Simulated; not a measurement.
# BaNiSn in the AlB2 type: phonon-mediated transition temperature, part 2 of 2

What Tc do the phonons of BaNiSn in the AlB2 type give, and how does it depend on μ*? The cell shown first is a relaxed one, from steps not shown here.

DFT PBE, scalar-relativistic, plane waves, PAW; PAW set soft_1.

So far, log mean phonon energy ħω_log (meV): step 2 (resistivity: q 3×3×2, k 6×6×4, scattering 8×8×8) 7.24.

The structure was built from a prototype and need not be the compound's stable phase.

### 3. Electron–phonon run: scattering mesh 12×12×12

The next rung changes the scattering mesh, which samples the Fermi surface.

Input file input.yaml:

```yaml
crystal:
  lattice:
    - [4.4572274961, -2.6754e-06, 0.0]
    - [-2.2286114311, 3.8600735798, 0.0]
    - [0.0, 0.0, 5.0782669041]
  atoms:
    - { symbol: Ba, position: [0.0, 0.0, 0.0] }
    - { symbol: Sn, position: [0.3333333333, 0.6666666667, 0.5] }
    - { symbol: Ni, position: [0.6666666667, 0.3333333333, 0.5] }
kpoints:
  mp_grid: { grid: [6, 6, 4] }
hamiltonian:
  xc: pbe
  pseudopotentials: { kind: paw, paw: { folder: soft_1 } }
scf:
  occupations: { method: methfessel_paxton, width: 0.2 }
output:
  eigenvalues: true
phonons:
  method: dfpt
  qmesh: [3, 3, 2]
  temperatures: { t_max: 1000, t_step: 50 }
  qpath:
    path:
      - [[0.0, 0.0, 0.0], [0.5, 0.0, 0.0], [0.33333333, 0.33333333, 0.0], [0.0, 0.0, 0.0], [0.0, 0.0, 0.5], [0.5, 0.0, 0.5], [0.33333333, 0.33333333, 0.5], [0.0, 0.0, 0.5]]
      - [[0.5, 0.0, 0.5], [0.5, 0.0, 0.0]]
      - [[0.33333333, 0.33333333, 0.5], [0.33333333, 0.33333333, 0.0]]
    npoints: 10
  electrical_resistivity:
    mesh: [12, 12, 12]
    temperatures: [20.0, 50.0, 77.0, 100.0, 150.0, 200.0, 300.0, 400.0, 600.0, 800.0]
  superconductivity: { mesh: [12, 12, 12] }
```

Command:

```
$ dft run input.yaml --threads 4 --pin off --max-ram 12288MiB --backend cpu --events-out ev --progress --plain --runs-dir out
```

Numbers of over 12 decimals in the logs are rounded to 6 here.

Log:

```text
[...]
Crystal: 3 atoms, lattice volume = 87.373 Å³
Basis set: ecut = 420 eV, 1739 PW (Γ), exchange–correlation on 60×60×72 points (8 copies of the dense FFT grid, shifted against one another)
Bands: 26, of which v1, the nominal top of the filled ones, is band 21 counted from 1 (20 counted from 0)
Symmetry: 12 space group operations
k-points: 21 of 144 (time reversal used)
[...]
SCF iter   1: F=—  HF=-17815.459571 eV  |F-HF|=—  |Δ(HF+E_count)|=         —  Δρ=4.44e-2  dr2=2.64e0  ethr=3.10e-3  ⟨swp⟩=8.3  Hψ=2862  notcnv=0
[...]
SCF iter  15: F=-17814.721684 eV  HF=-17814.721684 eV  |F-HF|=7.28e-12  |Δ(HF+E_count)|=  7.28e-12  S|Δr|=    0.00e0  Δρ=3.24e-8  dr2=9.08e-13  ethr=1.00e-12  ⟨swp⟩=6.7  Hψ=2785  notcnv=0
SCF 1 converged in 15 iterations: F = -17814.721684 eV  dr2 = 9.08e-13
[...]
SCF iter  10: F=-17814.721684 eV  HF=-17814.721684 eV  |F-HF|=0.00e0  |Δ(HF+E_count)|=  7.28e-12  S|Δr|=    0.00e0  Δρ=8.22e-9  dr2=7.13e-14  ethr=1.00e-12  ⟨swp⟩=2.1  Hψ=1330  notcnv=0
SCF 2 converged in 10 iterations: F = -17814.721684 eV  dr2 = 7.13e-14
[...]
NSCF: frozen V_eff on 21 k-points
[...]
SCF iter   1: F=—  HF=-17815.459571 eV  |F-HF|=—  |Δ(HF+E_count)|=         —  Δρ=4.44e-2  dr2=2.64e0  ethr=3.10e-3  ⟨swp⟩=8.3  Hψ=2862  notcnv=0
[...]
SCF iter  15: F=-17814.721684 eV  HF=-17814.721684 eV  |F-HF|=7.28e-12  |Δ(HF+E_count)|=  7.28e-12  S|Δr|=    0.00e0  Δρ=3.22e-8  dr2=8.99e-13  ethr=1.00e-12  ⟨swp⟩=2.0  Hψ=1491  notcnv=0
SCF 3 converged in 15 iterations: F = -17814.721684 eV  dr2 = 8.99e-13
[...]
SCF converged after 15 iterations
[...]
Free energy (F): -17814.721684 eV
[...]
Internal energy: -17814.719167 eV  (E = F + TS)
E sigma→0 (E₀):  -17814.721055 eV
Entropy (-TS):   -0.002517 eV (-0.839 meV/atom)
Fermi energy:    9.533365 eV
[...]
--- Band table (eV; the first three rows and the last of 21) ---
  k-point 0: bands = [... 17 lower, 8.3655, 8.3655, 9.3583, 10.3951, 10.6690, 10.6690, 12.3438, 13.7120, ... 1 higher]
  k-point 1: bands = [... 17 lower, 8.3495, 8.3495, 8.6116, 11.0076, 11.0076, 11.4768, 12.7365, 12.7824, ... 1 higher]
  k-point 2: bands = [... 17 lower, 8.3276, 8.3276, 8.5342, 11.7202, 11.7202, 12.2598, 12.2598, 12.4634, ... 1 higher]
  k-point 20: bands = [... 17 lower, 8.2706, 8.3437, 8.4052, 8.4651, 9.4985, 10.5191, 13.9272, 14.2231, ... 1 higher]
[...]
ASR residual: 3.155e-5 → 0.000e0 eV/Å²; symmetrization residual: 3.007e-7 eV/Å²
  ASR residual per site (eV/Å²): 6.17e-6 2.36e-5 3.15e-5
  Γ frequencies (cm⁻¹): 0.00 0.00 0.00 75.40 77.82 77.82 103.89 193.51 193.51
--- Phonons (arbitrary-q DFPT): 6 irreducible q on the 3×3×2 mesh ---
[...]
interpolated dispersion: 93 rows × 9 modes
[...]
--- Electrical resistivity: potentials and phonons of a 3×3×2 supercell ---
[...]
at the Fermi level of each mesh (of a tensor a third of its trace):
[...]
12×12×12                     1.9237              3.6455    0.7724    0.8865           7.261
          6×6×6                     5.8143              3.9265    1.2722    2.3017           9.387
          3×3×3                     0.9018              2.3573    0.2795    0.3001           7.728
  resistivity on the deck's mesh, µΩ·cm:
[...]
20.00      1.9971e0              no     8.9433e-1     8.9433e-1      4.2026e0        2.7208e0          1.9461e0
     50.00      1.4667e1              no      6.8103e0      6.8103e0      3.0380e1        1.5737e1          1.3604e1
     77.00      2.6696e1              no      1.2578e1      1.2578e1      5.4933e1        2.7925e1          2.4864e1
    100.00      3.6616e1              no      1.7314e1      1.7314e1      7.5222e1        3.8063e1          3.4196e1
    150.00      5.7427e1              no      2.7154e1      2.7154e1      1.1797e2        5.9538e1          5.3839e1
    200.00      7.7712e1              no      3.6611e1      3.6611e1      1.5991e2        8.0678e1          7.3052e1
    300.00      1.1785e2              no      5.4831e1      5.4831e1      2.4388e2        1.2291e2          1.1123e2
    400.00      1.5769e2              no      7.2225e1      7.2225e1      3.2862e2        1.6524e2          1.4929e2
    600.00      2.3457e2              no      1.0425e2      1.0425e2      4.9523e2        2.4806e2          2.2319e2
    800.00      3.0474e2              no      1.3243e2      1.3243e2      6.4937e2        3.2565e2          2.9106e2
[...]
vibrations of 18 cells: unjudged by the run; compare a larger repeat
[...]
--- Superconductivity: potentials and phonons of a 3×3×2 supercell ---
           mesh         λ    ħω_log (meV)  μ* declared at (meV)
       12×12×12    0.7724           7.261                9.546
          6×6×6    1.2722           9.387               12.849
          3×3×3    0.2795           7.728               10.225
  λ by the species' shares of the modes' patterns: Ba 0.2824, Sn 0.2361, Ni 0.2540
[...]
0.08      4.194         4.413         4.130         4.139         4.338         4.379          4.372
      0.10      3.670         3.843         3.528         3.537         3.742         3.778          3.773
      0.12      3.169         3.305         2.975         2.982         3.194         3.223          3.220
      0.13      2.928         3.048         2.718         2.724         2.937         2.964          2.961
      0.14      2.695         2.800         2.473         2.478         2.693         2.716          2.715
      0.16      2.251         2.332         2.022         2.025         2.241         2.259          2.259
      0.20      1.469         1.514         1.276         1.275         1.485         1.492          1.494
[...]
vibrations of 18 cells: unjudged by the run; compare a larger repeat
[...]
```

Run time: 8.8 min. Hardware: 4 threads of Intel Xeon at 2.80GHz (Skylake/Cascade Lake), shared host; peak memory 5.4 GiB; 34 min of CPU time.

Numbers from this step:

- resistivity at 300 K: 117.8 μΩ cm, mean of the axes
- coupling constant λ: 0.7724
- density of states at the Fermi level: 1.924 states/eV a spin and cell
- log mean phonon energy ħω_log: 7.261 meV
- transport coupling constant λ_tr: 0.8701, 0.8701, 0.9192 (xx, yy, zz)
- Drude plasma energy: 4.224, 4.224, 2.047 eV (xx, yy, zz)
- resistivity times mean free path: 13.21, 13.21, 26.23 × 10⁻¹⁶ Ω m² (xx, yy, zz)
- second-moment phonon energy ħω₂: 9.546 meV

Transition temperatures:

```csv
μ*,McMillan Tc (K),Allen–Dynes Tc (K),isotropic Fermi-surface Tc (K),isotropic full bandwidth Tc (K),anisotropic Fermi-surface Tc (K),anisotropic full bandwidth Tc (K),anisotropic narrow window Tc (K)
0.08,4.19,4.41,4.13,4.14,4.34,4.38,4.37
0.1,3.67,3.84,3.53,3.54,3.74,3.78,3.77
0.12,3.17,3.3,2.98,2.98,3.19,3.22,3.22
0.13,2.93,3.05,2.72,2.72,2.94,2.96,2.96
0.14,2.69,2.8,2.47,2.48,2.69,2.72,2.71
0.16,2.25,2.33,2.02,2.03,2.24,2.26,2.26
0.2,1.47,1.51,1.28,1.28,1.48,1.49,1.49
```

Between step 2 and this run (scattering mesh 12×12×12) the value for the log mean phonon energy ħω_log moves from 7.24 meV to 7.26 meV.

### 4. Electron–phonon run: q 3×3×2, k 9×9×6, scattering 12×12×8

The next rung changes the k mesh of the density and its response; the scattering mesh, which samples the Fermi surface.

Edit input.yaml of step 3 so:

```diff
@@ -10,3 +10,3 @@
 kpoints:
-  mp_grid: { grid: [6, 6, 4] }
+  mp_grid: { grid: [9, 9, 6] }
 hamiltonian:
@@ -29,4 +29,4 @@
   electrical_resistivity:
-    mesh: [12, 12, 12]
+    mesh: [12, 12, 8]
     temperatures: [20.0, 50.0, 77.0, 100.0, 150.0, 200.0, 300.0, 400.0, 600.0, 800.0]
-  superconductivity: { mesh: [12, 12, 12] }
+  superconductivity: { mesh: [12, 12, 8] }
```

Log:

```text
[...]
Crystal: 3 atoms, lattice volume = 87.373 Å³
Basis set: ecut = 420 eV, 1739 PW (Γ), exchange–correlation on 60×60×72 points (8 copies of the dense FFT grid, shifted against one another)
Bands: 26, of which v1, the nominal top of the filled ones, is band 21 counted from 1 (20 counted from 0)
Symmetry: 12 space group operations
k-points: 48 of 486 (time reversal used)
[...]
SCF iter   1: F=—  HF=-17815.443136 eV  |F-HF|=—  |Δ(HF+E_count)|=         —  Δρ=4.46e-2  dr2=2.67e0  ethr=3.10e-3  ⟨swp⟩=8.7  Hψ=6665  notcnv=0
[...]
SCF iter  15: F=-17814.710362 eV  HF=-17814.710362 eV  |F-HF|=3.64e-12  |Δ(HF+E_count)|=  7.28e-12  S|Δr|=    0.00e0  Δρ=3.36e-8  dr2=1.11e-12  ethr=1.00e-12  ⟨swp⟩=6.1  Hψ=6110  notcnv=0
SCF 1 converged in 15 iterations: F = -17814.710362 eV  dr2 = 1.11e-12
[...]
SCF iter  10: F=-17814.710362 eV  HF=-17814.710362 eV  |F-HF|=0.00e0  |Δ(HF+E_count)|=  1.09e-11  S|Δr|=    0.00e0  Δρ=1.50e-8  dr2=2.66e-13  ethr=1.00e-12  ⟨swp⟩=2.0  Hψ=3003  notcnv=0
SCF 2 converged in 10 iterations: F = -17814.710362 eV  dr2 = 2.66e-13
[...]
SCF iter   1: F=—  HF=-17815.443136 eV  |F-HF|=—  |Δ(HF+E_count)|=         —  Δρ=4.46e-2  dr2=2.67e0  ethr=3.10e-3  ⟨swp⟩=8.7  Hψ=6665  notcnv=0
[...]
SCF iter  15: F=-17814.710362 eV  HF=-17814.710362 eV  |F-HF|=7.28e-12  |Δ(HF+E_count)|=  7.28e-12  S|Δr|=    0.00e0  Δρ=3.34e-8  dr2=1.10e-12  ethr=1.00e-12  ⟨swp⟩=2.0  Hψ=3610  notcnv=0
SCF 3 converged in 15 iterations: F = -17814.710362 eV  dr2 = 1.10e-12
[...]
SCF converged after 15 iterations
[...]
Free energy (F): -17814.710362 eV
[...]
Internal energy: -17814.704593 eV  (E = F + TS)
E sigma→0 (E₀):  -17814.708919 eV
Entropy (-TS):   -0.005769 eV (-1.923 meV/atom)
Fermi energy:    9.466206 eV
Step filling:    the computed levels leave a gap of 0.0259 eV = 0.1 smearing widths at the electron count; against every level under it full and every level over it empty, smearing changes F+E_penalty+E_count by -0.438 meV and its σ→0 estimate by +1.004 meV
[...]
--- Band table (eV; the first three rows and the last of 48) ---
  k-point 0: bands = [... 17 lower, 8.3633, 8.3633, 9.3493, 10.3772, 10.6742, 10.6742, 12.3443, 13.7041, ... 1 higher]
  k-point 1: bands = [... 17 lower, 8.3562, 8.3562, 8.7867, 10.8268, 10.8268, 11.0228, 12.5389, 13.1014, ... 1 higher]
  k-point 2: bands = [... 17 lower, 8.3368, 8.3368, 8.5363, 11.2650, 11.2650, 11.9153, 12.5465, 12.5465, ... 1 higher]
  k-point 47: bands = [... 17 lower, 8.2686, 8.3725, 8.4493, 8.4519, 9.4805, 10.5038, 13.9262, 14.2050, ... 1 higher]
[...]
ASR residual: 2.428e-5 → 0.000e0 eV/Å²; symmetrization residual: 2.326e-7 eV/Å²
  ASR residual per site (eV/Å²): 1.06e-5 1.98e-5 2.43e-5
  Γ frequencies (cm⁻¹): 0.00 0.00 0.00 75.49 75.49 75.76 107.69 190.26 190.26
--- Phonons (arbitrary-q DFPT): 6 irreducible q on the 3×3×2 mesh ---
[...]
interpolated dispersion: 93 rows × 9 modes
[...]
--- Electrical resistivity: potentials and phonons of a 3×3×2 supercell ---
[...]
at the Fermi level of each mesh (of a tensor a third of its trace):
[...]
12×12×8                     1.9288              3.7414    0.7377    0.8390           7.388
          6×6×4                     1.4500              3.7827    0.5570    0.6355           7.450
  resistivity on the deck's mesh, µΩ·cm:
[...]
20.00      1.8516e0              no     8.3611e-1     8.3611e-1      3.8826e0        2.4674e0          1.8163e0
     50.00      1.3526e1              no      6.2411e0      6.2411e0      2.8096e1        1.4485e1          1.2605e1
     77.00      2.4798e1              no      1.1558e1      1.1558e1      5.1277e1        2.5843e1          2.3169e1
    100.00      3.4112e1              no      1.5930e1      1.5930e1      7.0475e1        3.5305e1          3.1929e1
    150.00      5.3772e1              no      2.5077e1      2.5077e1      1.1116e2        5.5436e1          5.0460e1
    200.00      7.3103e1              no      3.3938e1      3.3938e1      1.5143e2        7.5381e1          6.8736e1
    300.00      1.1183e2              no      5.1167e1      5.1167e1      2.3315e2        1.1564e2          1.0549e2
    400.00      1.5093e2              no      6.7735e1      6.7735e1      3.1733e2        1.5664e2          1.4276e2
    600.00      2.2850e2              no      9.8434e1      9.8434e1      4.8863e2        2.3911e2          2.1705e2
    800.00      3.0150e2              no      1.2562e2      1.2562e2      6.5327e2        3.1909e2          2.8741e2
[...]
vibrations of 18 cells: unjudged by the run; compare a larger repeat
[...]
--- Superconductivity: potentials and phonons of a 3×3×2 supercell ---
           mesh         λ    ħω_log (meV)  μ* declared at (meV)
        12×12×8    0.7377           7.388                9.761
          6×6×4    0.5570           7.450                9.779
  λ by the species' shares of the modes' patterns: Ba 0.2778, Sn 0.2304, Ni 0.2296
[...]
0.08      3.894         4.084         3.805         3.913         4.010         4.065          4.060
      0.10      3.374         3.523         3.213         3.301         3.424         3.464          3.461
      0.12      2.881         2.996         2.674         2.743         2.889         2.916          2.915
      0.13      2.645         2.746         2.425         2.485         2.641         2.662          2.662
      0.14      2.417         2.506         2.189         2.241         2.406         2.422          2.422
      0.16      1.988         2.055         1.759         1.796         1.975         1.982          1.983
      0.20      1.245         1.281         1.064         1.078         1.267         1.261          1.265
[...]
vibrations of 18 cells: unjudged by the run; compare a larger repeat
[...]
```

The job ended after 16 min (4 threads; peak memory 5.2 GiB; 60 min of CPU time).

Numbers from this step:

```
zero point energy                                 : 0.05376 eV/cell
highest frequency, solved or plainly interpolated : 191.2 cm⁻¹
Debye temperature (second moment)                 : 202 K
resistivity at 300 K                              : 111.8 μΩ cm, mean of the axes
coupling constant λ                               : 0.7377
density of states at the Fermi level              : 1.929 states/eV a spin and cell
log mean phonon energy ħω_log                     : 7.388 meV
transport coupling constant λ_tr                  : 0.8386, 0.8386, 0.8398 (xx, yy, zz)
Drude plasma energy                               : 4.344, 4.344, 2.062 eV (xx, yy, zz)
resistivity times mean free path                  : 12.53, 12.53, 26.45 × 10⁻¹⁶ Ω m² (xx, yy, zz)
second-moment phonon energy ħω₂                   : 9.761 meV
```

Transition temperatures:

```csv
μ*,McMillan Tc (K),Allen–Dynes Tc (K),isotropic Fermi-surface Tc (K),isotropic full bandwidth Tc (K),anisotropic Fermi-surface Tc (K),anisotropic full bandwidth Tc (K),anisotropic narrow window Tc (K)
0.08,3.89,4.08,3.8,3.91,4.01,4.06,4.06
0.1,3.37,3.52,3.21,3.3,3.42,3.46,3.46
0.12,2.88,3,2.67,2.74,2.89,2.92,2.91
0.13,2.65,2.75,2.42,2.48,2.64,2.66,2.66
0.14,2.42,2.51,2.19,2.24,2.41,2.42,2.42
0.16,1.99,2.05,1.76,1.8,1.98,1.98,1.98
0.2,1.25,1.28,1.06,1.08,1.27,1.26,1.27
```

The Eliashberg function α²F has structure finer than the step of the table below, so its rows give means over 2 meV, whole bins alone (the curve runs from 0.093 to 23.6 meV). Peaks (meV: height): α²F 5.3: 0.298, 7.9: 0.701, 9.0: 0.477, 12.5: 0.189, 20.7: 0.172, 23.4: 0.535; α²F tr 5.3: 0.341, 7.9: 0.833, 9.0: 0.530, 11.6: 0.253, 15.1: 0.156, 23.4: 0.485.

The Eliashberg function α²F by phonon energy; means over each step:

```csv
phonon energy (meV),α²F,α²F tr
2,0.0119,0.00918
4,0.146,0.178
6,0.221,0.260
8,0.400,0.436
10,0.245,0.291
12,0.145,0.196
14,0.0532,0.0648
16,0.0189,0.0279
18,0,0
20,0.102,0.0817
22,0.103,0.0907
```

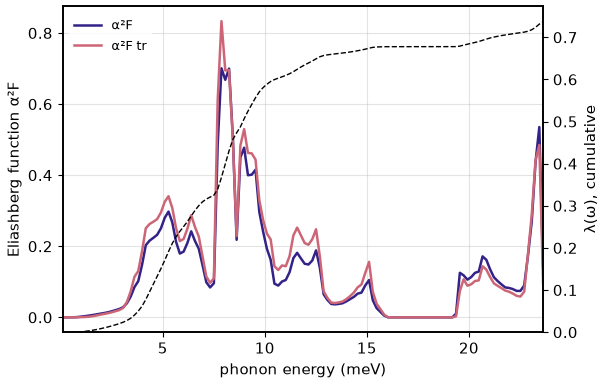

Eliashberg function α²F, plotted against phonon energy. The dashed line is the running λ.

The Eliashberg function α²F has structure finer than the step of the table below, so its rows give means over 1 meV, whole bins alone (the curve runs from 0.093 to 23.6 meV). Peaks (meV: height): α²F 5.3: 0.298, 7.9: 0.701, 9.0: 0.477, 23.4: 0.535; Ba 5.3: 0.146, 7.9: 0.296, 9.0: 0.171, 12.5: 0.0914; Sn 5.3: 0.128, 8.1: 0.0922, 11.6: 0.0969, 23.4: 0.191; Ni 8.2: 0.453, 8.8: 0.278, 20.7: 0.145, 23.4: 0.343.

Eliashberg function α²F against phonon energy; means over each step:

```csv
phonon energy (meV),α²F,Ba,Sn,Ni
1,0.00236,0.00101,9.0e-4,4.6e-4
2,0.0110,0.00476,0.00422,0.00196
3,0.0328,0.0144,0.0132,0.00529
4,0.152,0.0679,0.0643,0.0194
5,0.259,0.125,0.110,0.0240
6,0.209,0.102,0.0882,0.0195
7,0.143,0.0744,0.0494,0.0196
8,0.554,0.184,0.0675,0.302
9,0.404,0.130,0.0554,0.218
10,0.234,0.101,0.0511,0.0821
11,0.117,0.0439,0.0621,0.0115
12,0.163,0.0781,0.0791,0.00567
13,0.0792,0.0294,0.0416,0.00822
14,0.0470,0.00796,0.0306,0.00845
15,0.0702,0.00968,0.0518,0.00871
16,0.00575,7.8e-4,0.00474,2.3e-4
17,0,0,0,0
18,0,0,0,0
19,0.00974,3.2e-5,2.7e-4,0.00943
20,0.116,4.3e-4,0.0100,0.105
21,0.135,5.9e-4,0.0239,0.111
22,0.0826,4.1e-4,0.0220,0.0602
23,0.255,7.5e-4,0.0890,0.165
```

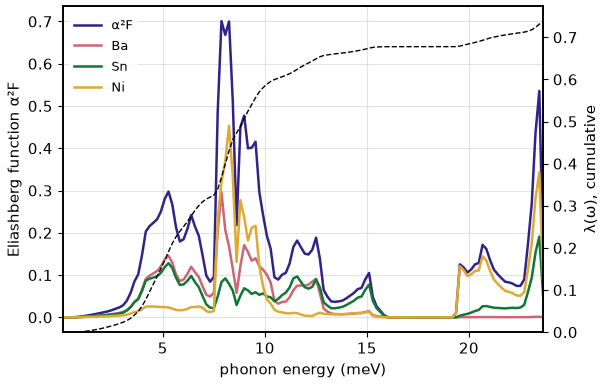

Eliashberg function α²F, plotted against phonon energy. The dashed line is the running λ.

Anisotropic full-bandwidth solution, weighted at the Fermi level. Gaps:

```csv
mu*,T (K),mean gap (meV),5 % (meV),95 % (meV),mean Z
0.1,0.866,0.529,0.41,0.656,1.73
0.1,1.73,0.506,0.392,0.627,1.73
0.1,2.6,0.41,0.319,0.507,1.73
0.1,3.12,0.279,0.217,0.344,1.74
0.13,0.666,0.398,0.298,0.503,1.73
0.13,1.33,0.38,0.285,0.48,1.73
0.13,2,0.307,0.231,0.387,1.74
0.13,2.4,0.208,0.157,0.262,1.74
0.16,0.495,0.29,0.209,0.375,1.74
0.16,0.991,0.276,0.199,0.357,1.74
0.16,1.49,0.223,0.161,0.287,1.74
0.16,1.78,0.151,0.109,0.194,1.74
```

Table of dTc/da2F by phonon energy:

```csv
phonon energy (meV),dTc/da2F (K/meV)
2,4.61
4,3.83
6,3.11
8,2.57
10,2.18
12,1.87
14,1.63
16,1.44
18,1.28
20,1.16
22,1.04
```

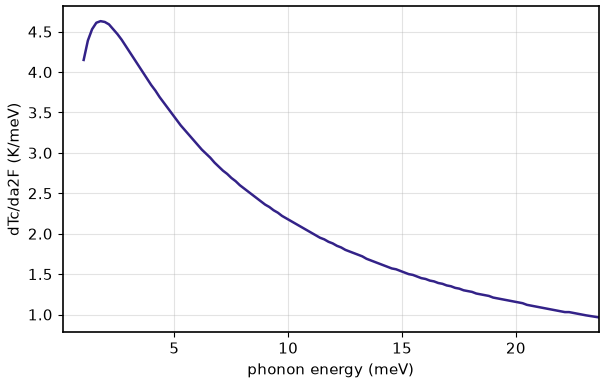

dTc/da2F against phonon energy.

Table of share of the Fermi-level states by lambda of a state:

```csv
lambda of a state,share of the Fermi-level states
0.376,1.0e-4
0.408,0
0.439,0
0.471,9.0e-4
0.503,0.0058
0.534,0.0839
0.566,0.0093
0.598,0.008
0.629,0.149
0.661,0.279
0.693,0.0449
0.724,0.0132
0.756,0.0439
0.788,0.063
0.819,0.0186
0.851,0.049
0.883,0.0184
0.914,0.0402
0.946,0.0665
0.978,0.0604
1.010,0
1.040,0.0456
1.070,0
1.100,6.0e-4
```

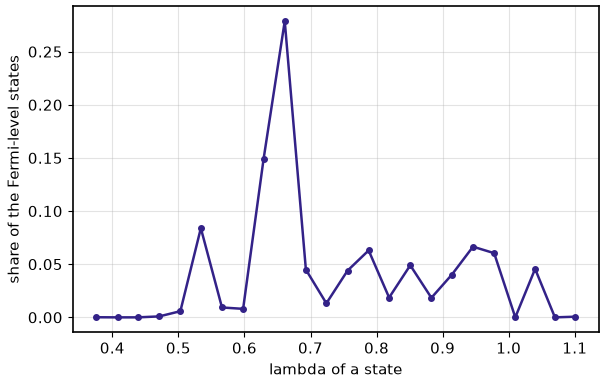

Share of the Fermi-level states, plotted against lambda of a state.

### 5. What came out

* meshes: q 3×3×2, k 9×9×6, scattering 12×12×8
* coupling constant λ: 0.738
* log mean phonon energy ħω_log: 7.39 meV
* Allen–Dynes Tc at μ* = 0.1: 3.52 K
* Allen–Dynes Tc at μ* = 0.13: 2.75 K
* anisotropic Eliashberg Tc at μ* = 0.1: 3.46 K
* anisotropic Eliashberg Tc at μ* = 0.13: 2.66 K

**Reading.** In the last run (PBE, q 3×3×2, k 9×9×6, scattering 12×12×8), with λ = 0.74 and ħω_log = 7.39 meV, Tc at μ* = 0.13 is 2.6 K by McMillan's formula, 2.8 K by Allen and Dynes's and 2.7 K by the anisotropic Eliashberg equations. Raising μ* from 0.10 to 0.16 lowers the Allen–Dynes value from 3.5 to 2.0 K. The mean gap at a quarter of Tc gives 2Δ/k_B Tc = 3.47, against 3.53 in weak-coupling theory. The gap spreads from 0.30 to 0.50 meV over nine tenths of the Fermi surface. By the run's own test λ is not converged in the fine mesh: it moves by 24 % between the two finest, and by up to 65 % in the other runs. The run's transport test calls it not converged in the mesh; ρ(300 K) moves by 29 % in the component that moves most. The runs are not spin-polarised; where the real material orders magnetically, these values do not describe it. Over the runs, λ takes the values 0.743, 0.772 and 0.738, in the order shown. The structure is a hand-built model. The compound is a prototype filled by a generator; whether it can be made, and whether it orders so, was not tested. μ* is a typed number, phonons are harmonic, and spin fluctuations are left out; at μ* = 0.13 McMillan's formula turns 1 % in λ into about 2.7 % in Tc.

[Logs are printed without paths, hosts, clocks, repeated set-up lines and the standing remarks that a program may print on its own settings, such as how far it seeks lower states.]

[Hosts, paths, dates, database ids (printed as entryN), source tags and the programs' standing remarks are cut or masked in the printed files.]
